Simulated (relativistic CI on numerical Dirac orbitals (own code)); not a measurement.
Relativistic CI calculation, with input and output: Lu³⁺

Lu³⁺. Computed at this level: Dirac-Coulomb-Breit CI, KLI orbitals optimised for each configuration, model QED (radiative potential, 1s self-energy scaled to tabulated hydrogen-like ionisation energies), valence Slater integrals scaled by 0.9, multiplet model of core-to-valence dipole absorption in a parametric crystal field (relativistic CI on numerical Dirac orbitals, in-house).

## The input
```
atom Lu  Z=71  charge=3  electrons=68
nucleus A=175  rms_radius_fm=5.3700
hamiltonian dirac-coulomb  breit=on  qed=on  c_scale=1
orbitals kli  potential=per-configuration
slater_scale 0.9
correlation none
mixing on
configurations
  [Xe] 4f14
  [Kr] 4d10 4f14 5s2 5p5 5d
end
absorption O2,3 T=80 lorentz=1.5 gauss=0.3
crystal_field Oh 10Dq=68700
```

The program writes its results to a structured record and prints no log; tables and figures of this report are taken from that record.

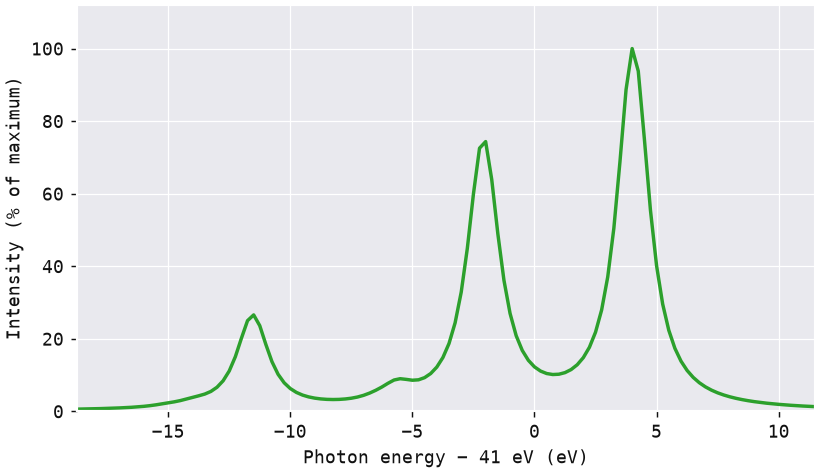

Figure 1. O₂,₃ X-ray absorption of Lu³⁺, [Xe] 4f¹⁴, in a field of Oh symmetry with 10Dq = 68,700 cm⁻¹. Multiplet model: relativistic Dirac–Coulomb–Breit theory, one configuration a step, Slater integrals scaled by 0.9, 80 K, Voigt broadening (Lorentzian 1.5 eV, Gaussian 0.3 eV full widths), computed with a radial Dirac CI code. The main maxima lie at 29.5 eV (27), 38.9 eV (74) and 45.0 eV (100), heights in % of the largest; the centroid is at 40.5 eV. The ground state has S = 0.00.

## Key numbers

- outcome: converged
- hardware: 1 CPU thread, shared host

## Notes

To bear in mind: free-ion energies, so absolute edge positions are off by a few eV from solids; core and valence shell share one n, so the strongest features autoionise and are far broader and can lie several eV off in experiment.
